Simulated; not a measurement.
# Dielectric response of LiF (001) films, part 2 of 6

Wanted: ε of rocksalt LiF (001) by finite fields on slabs, and the band edges against the vacuum where run.

Plane-wave DFT, PBEsol, built-in PAW (the session's first sound run).

So far, gap on the k-mesh (eV): step 2 (relaxation, 6 atoms, units 3) 6.94.

## (3) Single point on the relaxed film, 6 atoms, units 3

The film was relaxed beforehand; a single point on the relaxed positions gives its levels and potential.

Input file input.yaml:

```yaml
crystal:
  lattice:
    - [2.84964033, 0.0, 0.0]
    - [0.0, 2.84964033, 0.0]
    - [0.0, 0.0, 22.03]
  atoms:
    - { symbol: Li, position: [0.5, 0.5, 0.4114486497] }
    - { symbol: F, position: [0.0, 0.0, 0.4086102314] }
    - { symbol: Li, position: [0.0, 0.0, 0.5000000005] }
    - { symbol: F, position: [0.5, 0.5, 0.4999999995] }
    - { symbol: Li, position: [0.5, 0.5, 0.588551351] }
    - { symbol: F, position: [0.0, 0.0, 0.5913897678] }
kpoints:
  mp_grid: { grid: [10, 10, 1] }
hamiltonian:
  xc: pbesol
scf:
  occupations: { method: fixed }
  convergence: { dr2_threshold: 1.0e-09 }
efield:
  axis: 3
  dipole_correction: true
  ramp_position: 0.97
  ramp_width: 0.06
output:
  eigenvalues: true
  write_potential: true
  write_density: true
  volumetric_format: npy
```

Command:

```
$ dft run input.yaml --threads 4 --pin off --max-ram 8192MiB --backend cpu --events-out ev --progress --plain --runs-dir out
```

Numbers of over 12 decimals in the logs are rounded to 6 here.

Log:

```text
[...]
Crystal: 6 atoms, lattice volume = 178.894 Å³
Basis set: ecut = 420 eV, 3509 PW (Γ)
Bands: 21, of which v1, the nominal top of the filled ones, is band 15 counted from 1 (14 counted from 0)
Symmetry: 8 space group operations
k-points: 21 of 100
[...]
SCF iter   1: F=—  HF=-3019.316035 eV  |F-HF|=—  |Δ(HF+E_count)|=         —  Δρ=6.99e-3  dr2=5.26e-2  ethr=1.77e-3  p=0.000 e·Å  D=2.76e-8 V/Å  ΔV_dip=-0.00 eV  dr2_dipole=3.76e-10  V_vac-E_F(+/−)=7.61/7.61 eV  ⟨swp⟩=5.0  Hψ=1900  notcnv=0  defer=75
[...]
SCF iter   8: F=-3019.298494 eV  HF=-3019.298494 eV  |F-HF|=2.00e-10  |Δ(HF+E_count)|=   1.74e-8  Δρ=5.36e-7  dr2=1.71e-10  ethr=3.33e-12  p=0.000 e·Å  D=2.79e-8 V/Å  ΔV_dip=-0.00 eV  dr2_dipole=5.11e-18  V_vac-E_F(+/−)=7.66/7.66 eV  ⟨swp⟩=11.9  Hψ=2839  notcnv=0
SCF 1 converged in 8 iterations: F = -3019.298494 eV  dr2 = 1.71e-10
[...]
SCF converged after 8 iterations
[...]
Free energy (F): -3019.298494 eV
[...]
Internal energy: -3019.298494 eV  (E = F + TS)
E sigma→0 (E₀):  -3019.298494 eV
Fermi energy:    -5.289699 eV
Dipole field:    D = 0.000000 V/Å  (p = 0.000000 e·Å, saw-weighted, corrected)
Work function:   Φ+ = 7.6634 eV   Φ− = 7.6632 eV
[...]
--- Band table (eV; the first three rows and the last of 21) ---
  k-point 0: bands = [... 11 lower, -5.5779, -5.5779, -5.3733, -5.3733, 1.6505, 1.7160, 2.5515, 3.2419, ... 2 higher]
  k-point 1: bands = [... 11 lower, -5.5513, -5.5273, -5.4817, -5.3619, 1.8369, 1.8856, 2.7378, 3.4194, ... 2 higher]
  k-point 2: bands = [... 11 lower, -5.7952, -5.4895, -5.4807, -5.3346, 2.3771, 2.3859, 3.2918, 3.9460, ... 2 higher]
  k-point 20: bands = [... 11 lower, -6.5881, -6.5033, -5.7500, -5.6397, 9.1623, 9.1785, 9.1965, 9.1965, ... 2 higher]
```

It took 4.8 s on 4 threads of Arm Neoverse N1, shared host; peak memory 0.41 GiB.

In the SCF lines HF is the Harris–Foulkes energy and dr2 the Hartree energy of the density residual, in eV; the loop may stop once dr2 is under the threshold and the program's other checks hold. Hψ counts applications of the Hamiltonian.

This step gave:

| Quantity | Value |
| --- | --- |
| dipole along the normal | 2.44e-8 e·Å |
| electron affinity, upper face | 0.7232 eV |

Running mean over 2.015 Å of the planar mean; the ramp of the sawtooth is left out. Table of electron's electrostatic potential energy less the highest filled level by z:

| z (Å) | electron's electrostatic potential energy less the highest filled level (eV) |
| --- | --- |
| 3 | 7.66 |
| 4 | 7.66 |
| 5 | 7.66 |
| 6 | 7.66 |
| 7 | 7.55 |
| 8 | 4.37 |
| 9 | 0.896 |
| 10 | 0.512 |
| 11 | 0.601 |
| 12 | 0.510 |
| 13 | 0.880 |
| 14 | 4.16 |
| 15 | 7.54 |
| 16 | 7.66 |
| 17 | 7.66 |
| 18 | 7.66 |
| 19 | 7.66 |

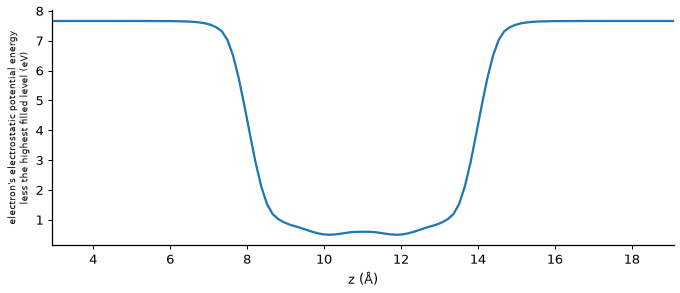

Electron's electrostatic potential energy less the highest filled level, plotted against z.

The gap is 6.94 eV, with the valence edge 7.66 eV and the conduction edge 0.72 eV under the upper vacuum level.

## (4) Single point, 6 atoms, units 3, field 0.05 V/Å

A sawtooth potential applies the field, turning back in the middle of the vacuum. With the dipole correction the typed value is the field outside the slab. The induced dipole is small, so the SCF threshold is tight.

Changes to input.yaml since step 3:

```diff
@@ -18,3 +18,3 @@
   occupations: { method: fixed }
-  convergence: { dr2_threshold: 1.0e-09 }
+  convergence: { dr2_threshold: 1.0e-10 }
 efield:
@@ -24,4 +24,4 @@
   ramp_width: 0.06
+  amplitude: 0.05
 output:
-  eigenvalues: true
   write_potential: true
```

Log:

```text
[...]
Crystal: 6 atoms, lattice volume = 178.894 Å³
Basis set: ecut = 420 eV, 3509 PW (Γ)
Bands: 21, of which v1, the nominal top of the filled ones, is band 15 counted from 1 (14 counted from 0)
Symmetry: 8 space group operations
k-points: 21 of 100
[...]
SCF iter   1: F=—  HF=-3021.585002 eV  |F-HF|=—  |Δ(HF+E_count)|=         —  Δρ=5.54e-2  dr2=6.36e0  ethr=3.10e-3  p=0.016 e·Å  D=1.64e-2 V/Å  ΔV_dip=-0.36 eV  dr2_dipole=1.19e-4  V_vac-E_F(+/−)=15.72/15.08 eV  ⟨swp⟩=5.4  Hψ=2037  notcnv=0  defer=80
[...]
SCF iter  11: F=-3019.298688 eV  HF=-3019.298688 eV  |F-HF|=2.27e-12  |Δ(HF+E_count)|=  1.76e-10  Δρ=6.86e-8  dr2=4.49e-12  ethr=1.00e-12  p=0.008 e·Å  D=7.86e-3 V/Å  ΔV_dip=-0.17 eV  dr2_dipole=9.99e-16  V_vac-E_F(+/−)=8.02/7.19 eV  ⟨swp⟩=11.1  Hψ=2256  notcnv=0
SCF 1 converged in 11 iterations: F = -3019.298688 eV  dr2 = 4.49e-12
[...]
SCF converged after 11 iterations
[...]
Free energy (F): -3019.298688 eV
[...]
Internal energy: -3019.298688 eV  (E = F + TS)
E sigma→0 (E₀):  -3019.298688 eV
Fermi energy:    -5.246602 eV
Dipole field:    D = 0.007855 V/Å  (p = 0.007766 e·Å, saw-weighted, corrected)
Work function:   not extracted (applied field tilts the vacuum); planar V_es + V_field profile in the machine report
[...]
--- Band table (eV; the first three rows and the last of 21) ---
  k-point 0: bands = [... 11 lower, -5.5855, -5.5855, -5.3651, -5.3651, 1.5362, 1.8237, 2.4671, 3.3076, ... 2 higher]
  k-point 1: bands = [... 11 lower, -5.5597, -5.5312, -5.4720, -5.3529, 1.7161, 1.9999, 2.6526, 3.4855, ... 2 higher]
  k-point 2: bands = [... 11 lower, -5.7919, -5.4919, -5.4871, -5.3229, 2.2406, 2.5162, 3.2040, 4.0135, ... 2 higher]
  k-point 20: bands = [... 11 lower, -6.5857, -6.5034, -5.7681, -5.6218, 9.0777, 9.1936, 9.1936, 9.2622, ... 2 higher]
```

Elapsed: 5.4 s, on 4 threads; peak memory 0.4 GiB; 20 s of CPU time.

Numbers from this step:

| Quantity | Value |
| --- | --- |
| gap on the k-mesh | 6.783 eV |
| dipole along the normal | 0.007766 e·Å |

The dipole is 0.00777 e·Å, and the gap on the mesh 6.783 eV.

## (5) Atoms held, 6 atoms, units 3, field -0.05 V/Å

Changes to input.yaml since step 4:

```diff
@@ -24,3 +24,3 @@
   ramp_width: 0.06
-  amplitude: 0.05
+  amplitude: -0.05
 output:
```

Log:

```text
[...]
Crystal: 6 atoms, lattice volume = 178.894 Å³
Basis set: ecut = 420 eV, 3509 PW (Γ)
Bands: 21, of which v1, the nominal top of the filled ones, is band 15 counted from 1 (14 counted from 0)
Symmetry: 8 space group operations
k-points: 21 of 100
[...]
k-point 0: bands = [... 11 lower, -5.5855, -5.5855, -5.3651, -5.3651, 1.5362, 1.8237, 2.4671, 3.3076, ... 2 higher]
  k-point 1: bands = [... 11 lower, -5.5597, -5.5312, -5.4720, -5.3529, 1.7161, 1.9999, 2.6526, 3.4855, ... 2 higher]
  k-point 2: bands = [... 11 lower, -5.7919, -5.4919, -5.4871, -5.3229, 2.2406, 2.5163, 3.2040, 4.0135, ... 2 higher]
  k-point 20: bands = [... 11 lower, -6.5857, -6.5034, -5.7681, -5.6218, 9.0777, 9.1936, 9.1936, 9.2622, ... 2 higher]
[key lines of the parts left out:]
SCF converged after 11 iterations
Free energy (F): -3019.298688 eV
Fermi energy:    -5.246602 eV
Dipole field:    D = -0.007855 V/Å  (p = -0.007766 e·Å, saw-weighted, corrected)
```

Run time: 5.5 s. Hardware: 4 threads; peak memory 0.39 GiB.

The dipole is -0.00777 e·Å, and the gap on the mesh 6.783 eV.

## (6) Response with the atoms held, 6 atoms, units 3

This step: plane-wave DFT, PBEsol, built-in PAW; response to a field along the normal, atoms held.

The two fields give this film's response with the atoms held: the electronic part.

This step gave:

```yaml
equivalent_conductor_thickness_p_eps_0ae: 3.461 Å
distance_between_the_outer_atoms: 4.027 Å
thickness: 6.045 Å
```

Local field over the applied field, running mean. From the potentials at -0.05 and 0.05 V/Å; running mean over 2.015 Å, taken twice. Local field over applied field against z:

| z (Å) | local field over applied field |
| --- | --- |
| 5 | 0.999 |
| 6 | 0.985 |
| 7 | 0.897 |
| 8 | 0.687 |
| 9 | 0.506 |
| 10 | 0.467 |
| 11 | 0.475 |
| 12 | 0.467 |
| 13 | 0.502 |
| 14 | 0.680 |
| 15 | 0.892 |
| 16 | 0.984 |
| 17 | 0.999 |

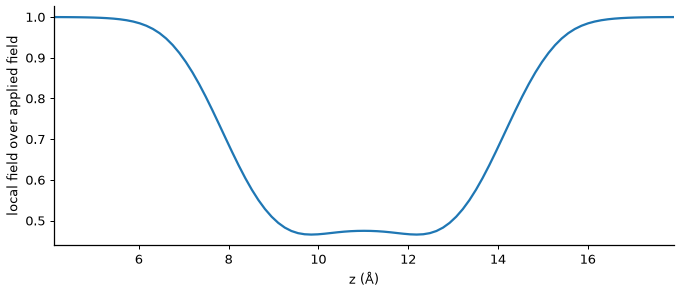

Local field over applied field, plotted against z.

The induced electron density oscillates, so the rows of the table below give means over windows of 1 Å about each position, cut where the curve ends. Its maxima inside the range that stand out by 2 % of the span (Å: e/Å³ per V/Å): 8.2: 0.00332, 9.1: 3.0e-4, 10.4: 0.00210, 12.5: 0.00250, 13.2: -1.4e-4. Its minima: 8.8: 1.4e-4, 9.5: -0.00250, 11.6: -0.00210, 12.9: -3.0e-4, 13.8: -0.00332.

Electrons, planar mean, per unit field. Induced electron density against z; means over each step:

| z (Å) | induced electron density (e/Å³ per V/Å) |
| --- | --- |
| 5 | 3.8e-6 |
| 6 | 5.0e-5 |
| 7 | 5.0e-4 |
| 8 | 0.00253 |
| 9 | 6.2e-5 |
| 10 | -2.6e-4 |
| 11 | 6.0e-5 |
| 12 | 1.3e-4 |
| 13 | 8.3e-5 |
| 14 | -0.00256 |
| 15 | -5.4e-4 |
| 16 | -5.4e-5 |
| 17 | -4.1e-6 |

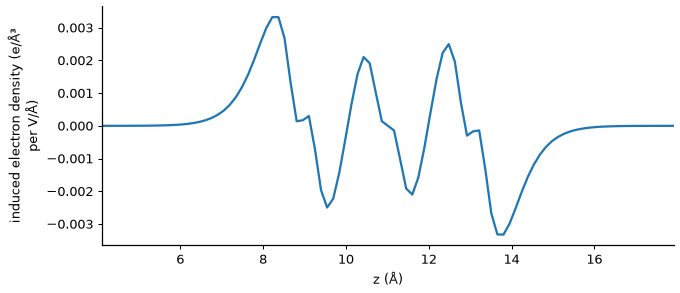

Induced electron density against z.

By hand: between -0.05 and 0.05 V/Å the dipole changes by 0.01553 e·Å, a slope of 0.1553 e·Å²/V. A perfect conductor of thickness t has p = ε₀AEt, so t = 180.95 × 0.1553 / 8.120 = 3.46 Å (e/ε₀ = 180.95 V·Å, A in Å²).

The induced dipole is that of a conductor 3.46 Å thick.

## (7) Relaxing in the field, 6 atoms, field 0.05 V/Å

This step: plane-wave DFT, PBEsol, built-in PAW.

Now the atoms may follow the field. A weak field makes forces of meV/Å to tens of meV/Å, so the force tolerance is set well below the usual one.

Changes to input.yaml since step 5:

```diff
@@ -24,3 +24,6 @@
   ramp_width: 0.06
-  amplitude: -0.05
+  amplitude: 0.05
+relax:
+  f_tol: 0.0006
+  max_steps: 70
 output:
```

Log:

```text
[...]
Crystal: 6 atoms, lattice volume = 178.894 Å³
Basis set: ecut = 420 eV, 3509 PW (Γ), exchange–correlation on 40×40×300 points (8 copies of the dense FFT grid, shifted against one another)
Bands: 21, of which v1, the nominal top of the filled ones, is band 15 counted from 1 (14 counted from 0)
Symmetry: 8 space group operations
k-points: 21 of 100
[...]
SCF iter   1: F=—  HF=-3021.584794 eV  |F-HF|=—  |Δ(HF+E_count)|=         —  Δρ=5.54e-2  dr2=6.37e0  ethr=3.10e-3  p=0.016 e·Å  D=1.64e-2 V/Å  ΔV_dip=-0.36 eV  dr2_dipole=1.19e-4  V_vac-E_F(+/−)=15.72/15.08 eV  ⟨swp⟩=5.4  Hψ=2037  notcnv=0  defer=80
[...]
SCF iter  11: F=-3019.298692 eV  HF=-3019.298692 eV  |F-HF|=2.27e-12  |Δ(HF+E_count)|=  1.59e-10  Δρ=6.74e-8  dr2=4.67e-12  ethr=1.00e-12  p=0.008 e·Å  D=7.85e-3 V/Å  ΔV_dip=-0.17 eV  dr2_dipole=3.54e-16  V_vac-E_F(+/−)=8.02/7.19 eV  ⟨swp⟩=7.0  Hψ=2003  notcnv=0
SCF 1 converged in 11 iterations: F = -3019.298692 eV  dr2 = 4.67e-12
[...]
relax step   1: F+E_penalty+E_count = -3019.29869193 eV  Δ(F+E_penalty+E_count) = +0.000e0 eV  max|allowed force component| = 2.513e-2 eV/Å  Δτ_max = 0.0000 Å  (11 SCF iters, accepted)
[...]
SCF iter   6: F=-3019.298794 eV  HF=-3019.298794 eV  |F-HF|=3.64e-12  |Δ(HF+E_count)|=   2.41e-9  Δρ=1.52e-7  dr2=1.36e-11  ethr=1.00e-12  p=0.011 e·Å  D=1.09e-2 V/Å  ΔV_dip=-0.24 eV  dr2_dipole=2.97e-13  V_vac-E_F(+/−)=8.00/7.24 eV  ⟨swp⟩=5.1  Hψ=2286  notcnv=0
SCF 2 converged in 6 iterations: F = -3019.298794 eV  dr2 = 1.36e-11
relax step   2: F+E_penalty+E_count = -3019.29879393 eV  Δ(F+E_penalty+E_count) = -1.020e-4 eV  max|allowed force component| = 2.062e-2 eV/Å  Δτ_max = 0.0017 Å  (6 SCF iters, accepted)
SCF iter   1: F=—  HF=-3019.298852 eV  |F-HF|=—  |Δ(HF+E_count)|=         —  Δρ=5.84e-5  dr2=3.64e-5  ethr=6.21e-7  p=0.011 e·Å  D=1.09e-2 V/Å  ΔV_dip=-0.24 eV  dr2_dipole=1.23e-5  V_vac-E_F(+/−)=8.01/7.24 eV  ⟨swp⟩=2.0  Hψ=1010  notcnv=0  defer=82
[...]
SCF iter   6: F=-3019.298831 eV  HF=-3019.298831 eV  |F-HF|=2.32e-11  |Δ(HF+E_count)|=  4.23e-11  Δρ=1.11e-7  dr2=9.83e-12  ethr=1.00e-12  p=0.013 e·Å  D=1.34e-2 V/Å  ΔV_dip=-0.30 eV  dr2_dipole=6.41e-13  V_vac-E_F(+/−)=8.00/7.29 eV  ⟨swp⟩=7.0  Hψ=2022  notcnv=0
SCF 3 converged in 6 iterations: F = -3019.298831 eV  dr2 = 9.83e-12
relax step   3: F+E_penalty+E_count = -3019.29883114 eV  Δ(F+E_penalty+E_count) = -3.721e-5 eV  max|allowed force component| = 2.552e-3 eV/Å  Δτ_max = 0.0013 Å  (6 SCF iters, accepted)
[...]
relax step   4: F+E_penalty+E_count = -3019.29883169 eV  Δ(F+E_penalty+E_count) = -5.468e-7 eV  max|allowed force component| = 6.533e-4 eV/Å  Δτ_max = 0.0003 Å  (5 SCF iters, accepted)
SCF iter   1: F=—  HF=-3019.298832 eV  |F-HF|=—  |Δ(HF+E_count)|=         —  Δρ=5.15e-6  dr2=8.89e-8  ethr=1.99e-9  p=0.013 e·Å  D=1.35e-2 V/Å  ΔV_dip=-0.30 eV  dr2_dipole=7.01e-10  V_vac-E_F(+/−)=8.00/7.29 eV  ⟨swp⟩=2.0  Hψ=1000  notcnv=0  defer=31
[...]
SCF iter   4: F=-3019.298832 eV  HF=-3019.298832 eV  |F-HF|=1.36e-12  |Δ(HF+E_count)|=  2.85e-10  Δρ=1.58e-7  dr2=2.17e-11  ethr=1.00e-12  p=0.013 e·Å  D=1.35e-2 V/Å  ΔV_dip=-0.30 eV  dr2_dipole=5.59e-13  V_vac-E_F(+/−)=8.00/7.29 eV  ⟨swp⟩=6.7  Hψ=2023  notcnv=0
SCF 5 converged in 4 iterations: F = -3019.298832 eV  dr2 = 2.17e-11
relax step   5: F+E_penalty+E_count = -3019.29883179 eV  Δ(F+E_penalty+E_count) = -1.045e-7 eV  max|allowed force component| = 1.585e-4 eV/Å  Δτ_max = 0.0002 Å  (4 SCF iters, accepted)
NSCF: frozen V_eff on 21 k-points
[...]
SCF converged after 4 iterations
[...]
Free energy (F): -3019.298832 eV
[...]
Internal energy: -3019.298832 eV  (E = F + TS)
E sigma→0 (E₀):  -3019.298832 eV
Fermi energy:    -5.286844 eV
Dipole field:    D = 0.013522 V/Å  (p = 0.013369 e·Å, saw-weighted, corrected)
Work function:   not extracted (applied field tilts the vacuum); planar V_es + V_field profile in the machine report
[...]
--- Forces (eV/Å), atoms counted from 1 ---
  atom   1  Li    -0.00000000     0.00000000    -0.00007490
  atom   2  F     -0.00000000     0.00000000     0.00000260
  atom   3  Li     0.00000000     0.00000000    -0.00001542
  atom   4  F     -0.00000000     0.00000000     0.00015846
  atom   5  Li    -0.00000000     0.00000000    -0.00007340
  atom   6  F     -0.00000000     0.00000000     0.00000237
  max |Σ_I F_I| component: 2.77e-7 eV/Å
--- Band table (eV; the first three rows and the last of 21) ---
  k-point 0: bands = [... 11 lower, -5.5781, -5.5781, -5.3733, -5.3733, 1.5938, 1.7657, 2.5141, 3.3002, ... 2 higher]
  k-point 1: bands = [... 11 lower, -5.5516, -5.5275, -5.4817, -5.3618, 1.7750, 1.9406, 2.6999, 3.4780, ... 2 higher]
  k-point 2: bands = [... 11 lower, -5.7953, -5.4896, -5.4811, -5.3345, 2.3012, 2.4552, 3.2520, 4.0054, ... 2 higher]
  k-point 20: bands = [... 11 lower, -6.5883, -6.5034, -5.7505, -5.6395, 9.1313, 9.1955, 9.1955, 9.2154, ... 2 higher]
--- Relaxed structure (5 steps of the walk, 5 accepted, 0 SCFs on fresh bases) ---
  F+E_penalty+E_count = -3019.29883179 eV   max|allowed force component| = 1.585e-4 eV/Å
  atoms:
    - { symbol: Li, position: [0.5, 0.5, 0.411538] }
    - { symbol: F, position: [0, 0.0, 0.408502] }
    - { symbol: Li, position: [0, 0.0, 0.500079] }
    - { symbol: F, position: [0.5, 0.5, 0.499949] }
    - { symbol: Li, position: [0.5, 0.5, 0.588643] }
    - { symbol: F, position: [0, 0.0, 0.591289] }
```

Run time: 13 s. Hardware: 4 threads; peak memory 0.4 GiB.

No atom moved by 0.005 Å in the relaxation.

This step gave:

| Item | Value |
| --- | --- |
| gap on the k-mesh | 6.881 eV |
| dipole along the normal | 0.01337 e·Å |

The relaxation took 5 steps and lowered the energy by 1.4e-4 eV; the largest force on the free atoms ends at 1.6e-4 eV/Å.

The dipole is 0.0134 e·Å, and the gap on the mesh 6.881 eV.

## (8) Field on, atoms free, 6 atoms, field -0.05 V/Å

The opposite sign, again from the field-free geometry; the difference of the two cancels what relaxes without a field.

Changes to input.yaml since step 7:

```diff
@@ -24,3 +24,3 @@
   ramp_width: 0.06
-  amplitude: 0.05
+  amplitude: -0.05
 relax:
```

Log:

```text
[...]
Crystal: 6 atoms, lattice volume = 178.894 Å³
Basis set: ecut = 420 eV, 3509 PW (Γ), exchange–correlation on 40×40×300 points (8 copies of the dense FFT grid, shifted against one another)
Bands: 21, of which v1, the nominal top of the filled ones, is band 15 counted from 1 (14 counted from 0)
Symmetry: 8 space group operations
k-points: 21 of 100
[...]
--- Relaxed structure (5 steps of the walk, 5 accepted, 0 SCFs on fresh bases) ---
  F+E_penalty+E_count = -3019.29883179 eV   max|allowed force component| = 1.582e-4 eV/Å
  atoms:
    - { symbol: Li, position: [0.5, 0.5, 0.411357] }
    - { symbol: F, position: [0, 0.0, 0.408711] }
    - { symbol: Li, position: [0, 0.0, 0.499921] }
    - { symbol: F, position: [0.5, 0.5, 0.500051] }
    - { symbol: Li, position: [0.5, 0.5, 0.588462] }
    - { symbol: F, position: [0, 0.0, 0.591498] }
[key lines of the parts left out:]
SCF converged after 4 iterations
Free energy (F): -3019.298832 eV
Fermi energy:    -5.286844 eV
Dipole field:    D = -0.013522 V/Å  (p = -0.013369 e·Å, saw-weighted, corrected)
```

It took 13 s on 4 threads; peak memory 0.4 GiB.

Hardly anything moved in the relaxation; the energy changed by under 0.2 meV an atom.

The relaxation took 5 steps and lowered the energy by 1.4e-4 eV; the largest force on the free atoms ends at 1.6e-4 eV/Å.

The dipole is -0.0134 e·Å, and the gap on the mesh 6.881 eV.

## (9) Response with the atoms relaxed, 6 atoms, units 3

This step: plane-wave DFT, PBEsol, built-in PAW; response to a field along the normal, atoms relaxed.

The two relaxed runs give the static response.

Numbers from this step:

```
equivalent conductor thickness p/(ε₀AE) : 5.958 Å
```

Local field over the applied field, running mean. From the potentials at -0.05 and 0.05 V/Å; running mean over 2.015 Å, taken twice. Table of local field over applied field by z:

| z (Å) | local field over applied field |
| --- | --- |
| 5 | 0.999 |
| 6 | 0.983 |
| 7 | 0.800 |
| 8 | 0.468 |
| 9 | 0.206 |
| 10 | 0.0669 |
| 11 | 0.0269 |
| 12 | 0.0682 |
| 13 | 0.198 |
| 14 | 0.455 |
| 15 | 0.792 |
| 16 | 0.981 |
| 17 | 0.999 |

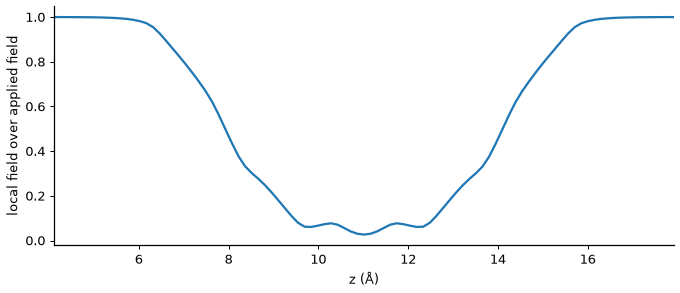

Local field over applied field against z.

The induced dipole is that of a conductor 5.96 Å thick.

(Part 2 of 6 ends here.)

[Logs are printed without paths, hosts, clocks, repeated set-up lines and the standing remarks that a program may print on its own settings, such as how far it seeks lower states.]

[Hosts, paths, dates, database ids (printed as entryN), source tags and the programs' standing remarks are cut or masked in the printed files.]

[Maps of the electrostatic potential energy from the program leave out the sawtooth potential of an applied field or a dipole correction, so their vacuum need not be flat; planar profiles and work functions include it.]
